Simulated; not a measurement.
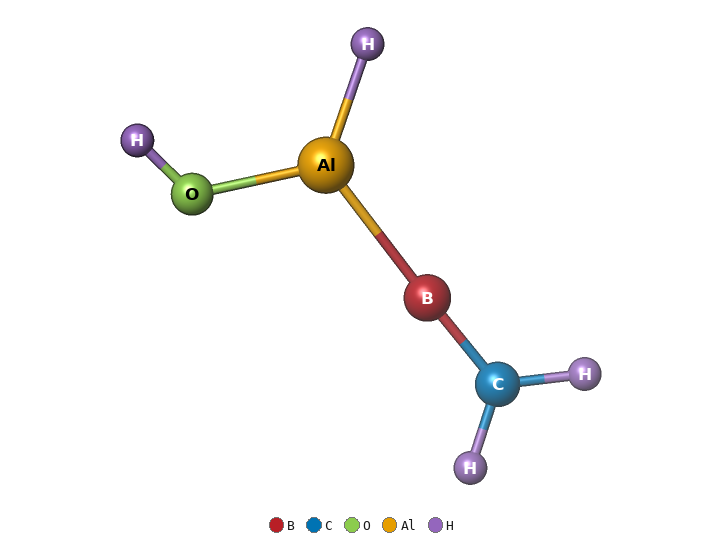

All atoms lie in one plane, which faces the viewer. Computed geometry: PBE0-D4/def2-TZVP optimisation. No frequency run is at hand to confirm it as a minimum.

### List the symmetry elements and name the point group.

It has 1 mirror plane, so the point group is Cs. The group has 2 operations. The geometry is achiral, and symmetry allows a dipole moment.

Time and hardware: the PBE0-D4/def2-TZVP run behind this (8 atoms in its input) needed 24 s of wall time on 2 threads of Arm Neoverse V2. The host was shared, and the program was a development build.
